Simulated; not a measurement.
# Run report: CF₃, geometry relaxation

The run: geometry relaxation of CF₃, multiplicity 2, SMILES F[C](F)F. Method and program: PBE0/def2-SVP, UKS.

The geometry comes from this level: PBE0-D4/def2-TZVP. Figures and captions count atoms from 1; the log counts them from 0 in places.

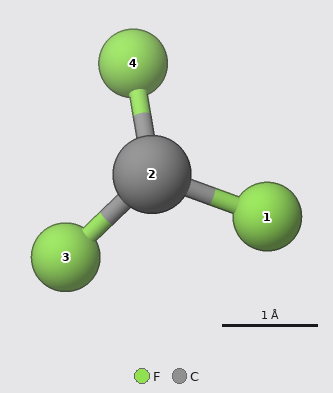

Figure 1. The structure as given in the input (ball-and-stick view, seen on its broad side; atoms are numbered from 1 in the order of the input). Bond lengths as drawn: C–F 1.31 Å.

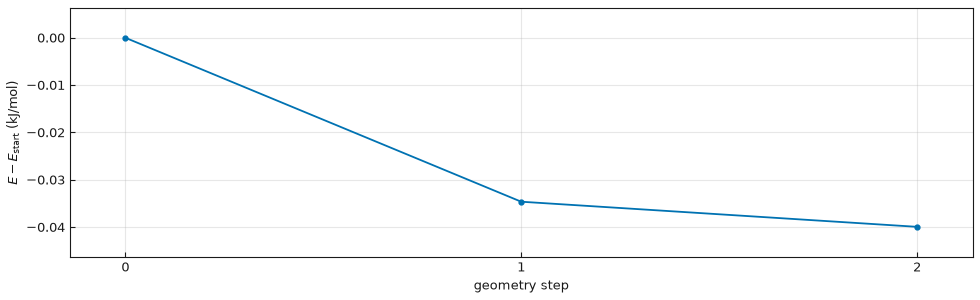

Figure 2. Progress of the relaxation, step by step (the first geometry is step 0 here and step 1 in the log). No atom moves by more than 0.005 Å after the best rigid fit. Over 2 geometry steps the energy falls by 0.04 kJ/mol. Largest force component: 0.12 eV/Å at the start, 0.0026 eV/Å at the end.

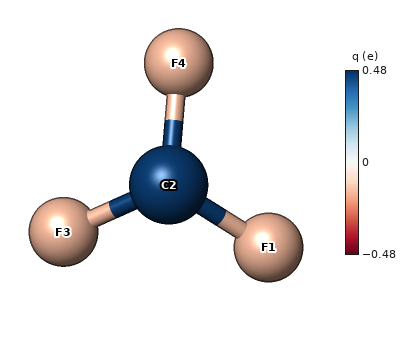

Figure 3. Mulliken charges, as the colour of each atom (ball-and-stick view, seen on its broad side; atoms are numbered from 1 in the order of the input). By element: F −0.15 and C +0.46 e.

The input and output of the run follow.

Input
```yaml
crystal:
  periodic: [false, false, false]
  atoms:
    - symbol: F
      position_ang: [-1.227500, 0.024900, 0.265400]
    - symbol: C
      position_ang: [-0.039500, -0.059500, -0.286700]
    - symbol: F
      position_ang: [0.658900, -1.044900, 0.227300]
    - symbol: F
      position_ang: [0.608100, 1.079500, -0.205900]
basis:
  gaussian:
    orbitals: def2-SVP
magnetization:
  spin_polarized: true
  initial_magnetization: 1
hamiltonian:
  xc: pbe0
relax: {}
```

Launch command:
```bash
dft run job.yaml --threads 1 --pin off --max-ram 3480MiB --events-out events.jsonl --progress --plain --runs-dir runs
```

Output
```
The last accepted step is kept in runs//last_step.txt (removed where the run ends without a failure and the disk answers)
Functional definition: PBE0
  name "PBE0"
  parameter a = 0.25
  parameter kappa = 0.804
  parameter beta = 0.06672455060314922
  exchange = (1 - a)*pbe_x(kappa = kappa, mu = beta*pi^2/3) + a*exact_x
  correlation = pbe_c(beta = beta)
590 factors; integrals over basis functions are off by at most 2.3e-4 eV
mean field evaluation 1: about -9168.3056 eV, gradient 2.2e1 eV
mean field evaluation 2: about -9167.3182 eV, gradient 2.9e1 eV
mean field evaluation 4: about -9169.7117 eV, gradient 3.1e-1 eV
mean field evaluation 8: about -9169.7489 eV, gradient 3.4e-2 eV
mean field evaluation 16: about -9169.7489 eV, gradient 1.5e-5 eV
mean field -9169.74886717 eV, -336.9820553894 hartree, gradient 1.5e-5 eV, S^2 0.751602; 0 other end points of the search recorded, 0 dependent functions left out
the calculation of the forces begins
reference -9169.74887608 eV, -336.9820557169 hartree; 17, 16 occupied and 39, 40 virtual orbitals, 590 factors
relax step   1: F+E_penalty+E_count = -9169.74886717 eV  Δ(F+E_penalty+E_count) = +0.000e0 eV  max|allowed force component| = 1.207e-1 eV/Å  Δτ_max = 0.0000 Å  (26 SCF iters, accepted)
these checks for a lower state are left out or cut short: starts, cluster_reference, orbital_swaps, neighbouring_geometries, increment
590 factors; integrals over basis functions are off by at most 2.4e-4 eV
mean field -9169.74922612 eV, -336.9820685808 hartree, gradient 2.5e-5 eV, S^2 0.751598; 0 other end points of the search recorded, 0 dependent functions left out
the calculation of the forces begins
reference -9169.74923504 eV, -336.9820689084 hartree; 17, 16 occupied and 39, 40 virtual orbitals, 590 factors
relax step   2: F+E_penalty+E_count = -9169.74922612 eV  Δ(F+E_penalty+E_count) = -3.590e-4 eV  max|allowed force component| = 4.333e-2 eV/Å  Δτ_max = 0.0012 Å  (23 SCF iters, accepted)
these checks for a lower state are left out or cut short: starts, cluster_reference, orbital_swaps, neighbouring_geometries, increment
590 factors; integrals over basis functions are off by at most 2.4e-4 eV
mean field -9169.74928076 eV, -336.9820705885 hartree, gradient 1.0e-5 eV, S^2 0.751596; 0 other end points of the search recorded, 0 dependent functions left out
the calculation of the forces begins
reference -9169.74928968 eV, -336.9820709163 hartree; 17, 16 occupied and 39, 40 virtual orbitals, 590 factors
relax step   3: F+E_penalty+E_count = -9169.74928076 eV  Δ(F+E_penalty+E_count) = -5.463e-5 eV  max|allowed force component| = 2.616e-3 eV/Å  Δτ_max = 0.0008 Å  (23 SCF iters, accepted)
590 factors; integrals over basis functions are off by at most 2.4e-4 eV
mean field evaluation 32: about -9167.3573 eV, gradient 2.8e1 eV
mean field -9169.74928076 eV, -336.9820705885 hartree, gradient 1.0e-5 eV, S^2 0.751596; 1 other end points of the search recorded, 0 dependent functions left out
the calculation of the forces begins
reference -9169.74928968 eV, -336.9820709163 hartree; 17, 16 occupied and 39, 40 virtual orbitals, 590 factors
Total energy: -9169.74928968 eV, -336.9820709163 hartree
Atom 0 at    -1.225755     0.024732     0.264727 Å, force    -0.002045    -0.000378    -0.000609 eV/Å
Atom 1 at    -0.039305    -0.059154    -0.285387 Å, force     0.000341     0.001102     0.002616 eV/Å
Atom 2 at     0.657857    -1.043548     0.226705 Å, force     0.000892    -0.002097    -0.000547 eV/Å
Atom 3 at     0.607203     1.077970    -0.205945 Å, force     0.000812     0.001373    -0.001460 eV/Å
Dipole moment:    -0.006388    -0.009632    -0.046389 e Å
```

Trajectory as extended XYZ (Å, eV, eV/Å), 3 frames, from step=1 to step=3
```
4
Properties=species:S:1:pos:R:3:forces:R:3 step=1 energy=-9169.74887
F    -1.2275    0.0249    0.2654    0.1092  -0.0105  -0.0561
C    -0.0395   -0.0595   -0.2867    0.0153   0.0297   0.1207
F     0.6589   -1.0449    0.2273   -0.0645   0.0856  -0.0508
F     0.6081    1.0795   -0.2059   -0.0600  -0.1048  -0.0137
4
Properties=species:S:1:pos:R:3:forces:R:3 step=2 energy=-9169.74923
F    -1.2266    0.0248    0.2649    0.0433  -0.0033  -0.0173
C    -0.0393   -0.0592   -0.2855    0.0039   0.0095   0.0332
F     0.6583   -1.0442    0.2268   -0.0244   0.0339  -0.0150
F     0.6076    1.0786   -0.2061   -0.0228  -0.0401  -0.0009
4
Properties=species:S:1:pos:R:3:forces:R:3 step=3 energy=-9169.74928
F    -1.2258    0.0247    0.2647   -0.0020  -0.0004  -0.0006
C    -0.0393   -0.0592   -0.2854    0.0003   0.0011   0.0026
F     0.6579   -1.0435    0.2267    0.0009  -0.0021  -0.0005
F     0.6072    1.0780   -0.2059    0.0008   0.0014  -0.0015
```

Key numbers

```csv
quantity,value
outcome,converged
total energy,−336.982071 hartree
basis functions,56
largest force,0.003 eV/Å
⟨S²⟩,0.752
SCF solution under orbital rotations,stable
dipole moment,0.23 D
hardware,"1 thread of Intel Xeon @ 2.50GHz (Skylake/Cascade Lake), 12 GiB of memory available, shared host"
wall time,8.1 s
peak memory,0.15 GiB
```
